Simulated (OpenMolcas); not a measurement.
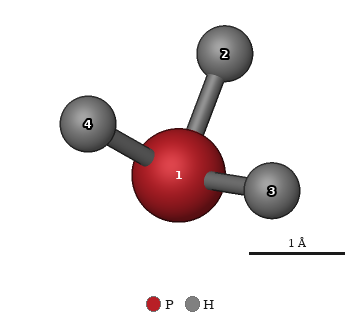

**Figure 1.** The structure (ball-and-stick view, seen at a tilt; atoms are numbered from 1 in the order of the input).

Single-point calculation of PH₃ (charge +1) (part 1 of 2)

System: PH₃, charge +1, multiplicity 2.
Method: HF/STO-3G, ROHF (OpenMolcas 26.06).

The geometry is that of the parent species in another charge or spin state. The geometry comes from this level: PBE0-D4/def2-TZVP.

Input
```
>>> EXPORT MOLCAS_PRINT=2
&GATEWAY
BASLIB
$CurrDir
COORD
4
bohr
P      0.65384524    -0.61699558    -0.62890085
H      1.19222821    -0.06425069     1.94074873
H     -1.90011962    -1.25288842    -0.10809233
H      0.05423514     1.93413469    -1.20356657
BASIS
STO-3G
GROUP
NoSym
&SEWARD
&SCF
UHF
CHARGE
1
SPIN
2
SCRAMBLE
0.25
PRORBITALS
1 1
&RASSCF
FILEORB
$Project.UnaOrb
SPIN
2
NACTEL
1 0 0
INACTIVE
8
RAS2
1
OUTORBITALS
Canonical
ORBLISTING
Nothing
```

Machine: 1 thread of Arm Neoverse V2, 24 GiB of memory available, shared host.

Command:
```bash
export MOLCAS_MEM=1860
pymolcas step1.inp > step1.log
```

Output
```
--- Start Module: gateway ---

                                              &GATEWAY

                       available to each process: 1.9 GB of memory, 1 thread

 Basis Set     1 Label: P.STO-3G
 Basis set is read from library:.
 basistype.tbl is not found

 Basis Set     2 Label: H.STO-3G
 Basis set is read from library:.
 basistype.tbl is not found

++    Symmetry information:
      ---------------------

                    Character Table for C1

                             E
                    a        1  x, y, xy, Rz, z, xz, Ry, yz, Rx, I
--

++    Basis set information:
      ----------------------

      Basis set label: P.STO-3G.........

      Electronic valence basis set:
      ------------------
      Associated Effective Charge  15.000000 au
      Associated Actual Charge     15.000000 au
      Nuclear Model: Point charge

      Shell  nPrim  nBasis  Cartesian Spherical Contaminant
         s       9       3        X
         p       6       2        X

      Basis set label: H.STO-3G.........

      Electronic valence basis set:
      ------------------
      Associated Effective Charge   1.000000 au
      Associated Actual Charge      1.000000 au
      Nuclear Model: Point charge

      Shell  nPrim  nBasis  Cartesian Spherical Contaminant
         s       3       1        X
--

++    Molecular structure info:
      -------------------------

                    ************************************************
                    **** Cartesian Coordinates / bohr, angstrom ****
                    ************************************************

     Center  Label                x              y              z                     x              y              z
        1      P1               0.653845      -0.616996      -0.628901              0.346000      -0.326500      -0.332800
        2      H2               1.192228      -0.064251       1.940749              0.630900      -0.034000       1.027000
        3      H3              -1.900120      -1.252888      -0.108092             -1.005500      -0.663000      -0.057200
        4      H4               0.054235       1.934135      -1.203567              0.028700       1.023500      -0.636900

                    ***************************************
                    *    InterNuclear Distances / bohr    *
                    ***************************************

               1 P1            2 H2            3 H3            4 H4
    1 P1       0.000000
    2 H2       2.682999        0.000000
    3 H3       2.682972        3.895282        0.000000
    4 H4       2.682916        3.895548        3.895726        0.000000

                    *******************************************
                    *    InterNuclear Distances / angstrom    *
                    *******************************************

               1 P1            2 H2            3 H3            4 H4
    1 P1       0.000000
    2 H2       1.419782        0.000000
    3 H3       1.419768        2.061295        0.000000
    4 H4       1.419738        2.061435        2.061530        0.000000

                    **************************************
                    *    Valence Bond Angles / degree    *
                    **************************************
                          Atom centers                 Phi
                      2 H2       1 P1       3 H3        93.09
                      2 H2       1 P1       4 H4        93.10
                      3 H3       1 P1       4 H4        93.11
--

            Nuclear Potential Energy             17.54262185 au

--- Stop Module: gateway /rc=_RC_ALL_IS_WELL_ ---

--- Start Module: seward ---

                                              &SEWARD

                       available to each process: 1.9 GB of memory, 1 thread

               SEWARD will generate:
                  Multipole Moment integrals up to order  2
                  Kinetic Energy integrals
                  Nuclear Attraction integrals (point charge)
                  One-Electron Hamiltonian integrals
                  Velocity integrals
                  Orbital angular momentum around (  0.5763  -0.5438  -0.5543 )
                  Velocity quadrupole around (  0.5763  -0.5438  -0.5543 )
                  Two-Electron Repulsion integrals

                   Integrals are discarded if absolute value <: 1.00E-14
                   Integral cutoff threshold is set to       <: 1.00E-16

            Nuclear Potential Energy             17.54262185 au

      Basis set specifications :
      Symmetry species         a
      Basis functions           12

--- Stop Module: seward /rc=_RC_ALL_IS_WELL_ ---

--- Start Module: scf ---

                                                &SCF

                       available to each process: 1.9 GB of memory, 1 thread

++    Input section:
      --------------

      Header of the integral files:

      Cartesian coordinates in angstrom:
      -----------------------------------------------------
      No.  Label        X            Y            Z
      -----------------------------------------------------
       1   P1         0.34600000  -0.32650000  -0.33280000
       2   H2         0.63090000  -0.03400000   1.02700000
       3   H3        -1.00550000  -0.66300000  -0.05720000
       4   H4         0.02870000   1.02350000  -0.63690000
      -----------------------------------------------------
      Nuclear repulsion energy =   17.54262185
--

++    Orbital specifications:
      -----------------------

      Symmetry species               1
                                     a
      Frozen orbitals                0
      Start temperature = 0.500
      End temperature   = 0.010
      Temperature Factor= 0.460
      Deleted orbitals               0
      Total number of orbitals      12
      Number of basis functions     12
--

      Molecular charge                           1.000

++    Optimization specifications:
      ----------------------------

      SCF Algorithm: Conventional USCF
      D(i)-D(i-1) density differences are used
      Number of density matrices in core                 5
      Maximum number of NDDO SCF iterations            400
      Maximum number of HF SCF iterations              400
      Threshold for SCF energy change             1.00E-09
      Threshold for density matrix                1.00E-04
      Threshold for Fock matrix                   1.50E-04
      Threshold for linear dependence             1.00E-09
      Threshold at which DIIS is turned on        1.50E-01
      Maximum depth in the DIIS procedure                5
      Maximum depth in the BFGS Hessian update          30
      Threshold at which QNR/C2DIIS is turned on  7.50E-02
      Threshold for Norm(delta) (QNR/C2DIIS)      1.00E-03
      All orbitals punched on: UHFORB
--

      Input vectors read from INPORB
      Orbital file label: *Guess orbitals
      Start orbitals are scrambled in order to introduce symmetry breaking

++ Convergence information
                               UHF SCF        iterations: Energy and convergence statistics

Iter     Tot. SCF        One-elec.       Two-elec.     Energy      Max Dij or  Max Fij      DNorm      TNorm      AccCon     Time
         Energy          Energy          Energy        Change      Delta Norm                                                in Sec.
   1  -335.978113652  -495.615683951   142.094948451   0.00E+00    1.78E-01*   1.62E+01*    6.56E+00   5.88E+01   None         0.
   2  -337.045168954  -497.467478908   142.879688106  -1.07E+00*   2.77E-01*   3.67E-01*    3.25E+00   5.90E+01   EDIIS        0.
   3  -338.031493683  -498.284634653   142.710519122  -9.86E-01*   1.42E-01*   7.19E-02*    2.98E+00   5.90E+01   EDIIS        0.
   4  -338.303683821  -497.950758909   142.104453239  -2.72E-01*   7.72E-02*   3.56E-02*    1.15E+00   5.89E+01   EDIIS        0.
   5  -338.356100485  -498.111116006   142.212393672  -5.24E-02*   4.69E-02*   1.98E-02*    3.75E-01   5.89E+01   EDIIS        0.
   6  -338.359023240  -498.177090955   142.275445866  -2.92E-03*   2.68E-02*   1.25E-02*    1.53E-01   5.89E+01   EDIIS        0.

       Fermi aufbau procedure completed!
      nOcc(alpha)=    9
      nOcc(beta) =    8

   7  -338.360329286  -498.178533264   142.275582129  -1.31E-03*   1.19E-02*   3.08E-02*    9.19E-02   5.89E+01   c2DIIS       0.
   8  -338.361774678  -498.197675853   142.293279327  -1.45E-03*   1.08E-02*   2.64E-03*    4.80E-02   5.89E+01   QNRc2DIIS    0.
   9  -338.361815232  -498.195663440   142.291226359  -4.06E-05*   1.58E-02*   1.58E-03*    1.96E-02   5.89E+01   QNRc2DIIS    0.
  10  -338.361839249  -498.196351786   142.291890689  -2.40E-05*   2.84E-03*   6.00E-04*    2.61E-02   5.89E+01   QNRc2DIIS    0.
  11  -338.361841177  -498.196504854   142.292041829  -1.93E-06*   4.97E-03*   4.34E-04*    4.34E-03   5.89E+01   QNRc2DIIS    0.
  12  -338.361843133  -498.197537714   142.293072732  -1.96E-06*   7.13E-04    5.85E-05     8.18E-03   5.89E+01   QNRc2DIIS    0.
  13  -338.361843170  -498.197223605   142.292758586  -3.71E-08*   5.75E-05    1.44E-05     1.07E-03   5.89E+01   QNRc2DIIS    0.
  14  -338.361843171  -498.197274341   142.292809321  -8.51E-10    2.69E-05    2.45E-06     1.32E-04   5.89E+01   QNRc2DIIS    0.

       Convergence after  14 Iterations
--

 *****************************************************************************************************************************
 *                                             SCF/KS-DFT Program, Final results                                             *
 *                                                       Final Results                                                       *
 *****************************************************************************************************************************

::    Total SCF energy                               -338.3618431709
      One-electron energy                            -498.1972743406
      Two-electron energy                             142.2928093211
      Nuclear repulsion energy                         17.5426218487
      Kinetic energy (interpolated)                   333.0191062481
      Virial theorem                                    1.0160433345
      Total spin, S(S+1)                                0.7527919303
      Total spin, S                                     0.5013949922
      Max non-diagonal density matrix element           0.0000142100
      Max non-diagonal Fock matrix element              0.0000047809

      All orbitals with orbital energies smaller than  E(LUMO)+0.5 are printed

++    Molecular orbitals:
      -------------------

      Title: UHF orbitals (alpha)

      Molecular orbitals for symmetry species 1: a

          Orbital            1         2         3         4         5         6         7         8         9        10
          Energy          -79.4207   -7.7155   -5.5524   -5.5376   -5.5376   -1.1779   -0.7950   -0.7950   -0.7504    0.0990
          Occ. No.          1.0000    1.0000    1.0000    1.0000    1.0000    1.0000    1.0000    1.0000    1.0000    0.0000

          Orbital           11        12
          Energy            0.0991    0.2703
          Occ. No.          0.0000    0.0000

--

      All orbitals with orbital energies smaller than  E(LUMO)+0.5 are printed

++    Molecular orbitals:
      -------------------

      Title: UHF orbitals (beta)

      Molecular orbitals for symmetry species 1: a

          Orbital            1         2         3         4         5         6         7         8         9        10
          Energy          -79.4109   -7.6985   -5.5291   -5.5291   -5.5149   -1.1058   -0.7706   -0.7706   -0.2435    0.1469
          Occ. No.          1.0000    1.0000    1.0000    1.0000    1.0000    1.0000    1.0000    1.0000    0.0000    0.0000

          Orbital           11
          Energy            0.1470
          Occ. No.          0.0000

--
```

Time and hardware: the OpenMolcas run behind this (4 atoms in its input) needed 2.1 s (wall time) on one thread of Arm Neoverse V2. The machine was shared with other jobs, which can slow a run.
